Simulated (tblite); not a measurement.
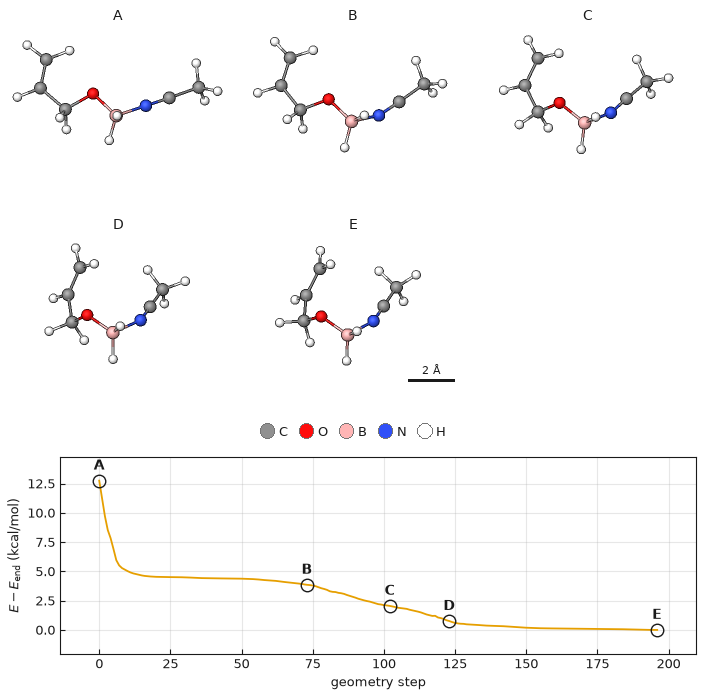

Frames of a relaxation of C₅H₁₀BNO, marked on the history of the run. Style: ball-and-stick. Shown at a tilt.

All numbers below come from GFN2-xTB geometry optimisation, gas phase (tblite). 

Q: What happens along the run?

A: Over 196 geometry steps the energy falls by 12.8 kcal/mol. The atom that moves furthest after the best rigid fit is an H atom (2.57 Å). By element the largest moves are H 2.57 Å, C 1.72 Å, O 1.27 Å, B 0.92 Å, N 0.63 Å. Some distances before and after: B–N 1.496 → 1.580 Å, B–O 1.488 → 1.431 Å, C–C 1.482 → 1.428 Å, C–H 1.109 → 1.078 Å. Among the angles between lasting bonds that change: B–N–C 178.9° → 157.0°, C–O–B 106.3° → 120.1°, O–B–H 106.8° → 116.6°. Among other motions, groups turn about B–O by about 75°, C–O by about 70°. Cost: 4.2 s on 1 thread of Intel(R) Xeon(R) Processor @ 2.50GHz, with other jobs on the host. From step 0 to 73: an H atom moves most (0.68 Å), energy −8.90 kcal/mol. From step 73 to 102: H atoms move most (0.80 Å), energy −1.80 kcal/mol. From step 102 to 123: an H atom moves most (1.00 Å), energy −1.30 kcal/mol. From step 123 to 196: H atoms move most (0.45 Å), energy −0.76 kcal/mol.

```json
{"step": "0", "E − E(0), kcal/mol": "0.00"}
{"step": "1", "E − E(0), kcal/mol": "-1.50"}
{"step": "2", "E − E(0), kcal/mol": "-3.04"}
{"step": "3", "E − E(0), kcal/mol": "-4.22"}
{"step": "4", "E − E(0), kcal/mol": "-4.91"}
{"step": "5", "E − E(0), kcal/mol": "-5.83"}
{"step": "6", "E − E(0), kcal/mol": "-6.79"}
{"step": "7", "E − E(0), kcal/mol": "-7.24"}
{"step": "8", "E − E(0), kcal/mol": "-7.47"}
{"step": "9", "E − E(0), kcal/mol": "-7.60"}
{"step": "10", "E − E(0), kcal/mol": "-7.73"}
{"step": "20", "E − E(0), kcal/mol": "-8.21"}
{"step": "30", "E − E(0), kcal/mol": "-8.26"}
{"step": "39", "E − E(0), kcal/mol": "-8.34"}
{"step": "49", "E − E(0), kcal/mol": "-8.37"}
{"step": "59", "E − E(0), kcal/mol": "-8.51"}
{"step": "69", "E − E(0), kcal/mol": "-8.76"}
{"step": "79", "E − E(0), kcal/mol": "-9.25"}
{"step": "88", "E − E(0), kcal/mol": "-9.84"}
{"step": "98", "E − E(0), kcal/mol": "-10.55"}
{"step": "108", "E − E(0), kcal/mol": "-10.95"}
{"step": "118", "E − E(0), kcal/mol": "-11.54"}
{"step": "127", "E − E(0), kcal/mol": "-12.22"}
{"step": "137", "E − E(0), kcal/mol": "-12.39"}
{"step": "147", "E − E(0), kcal/mol": "-12.52"}
{"step": "157", "E − E(0), kcal/mol": "-12.62"}
{"step": "167", "E − E(0), kcal/mol": "-12.65"}
{"step": "176", "E − E(0), kcal/mol": "-12.66"}
{"step": "186", "E − E(0), kcal/mol": "-12.70"}
{"step": "196", "E − E(0), kcal/mol": "-12.75"}
```
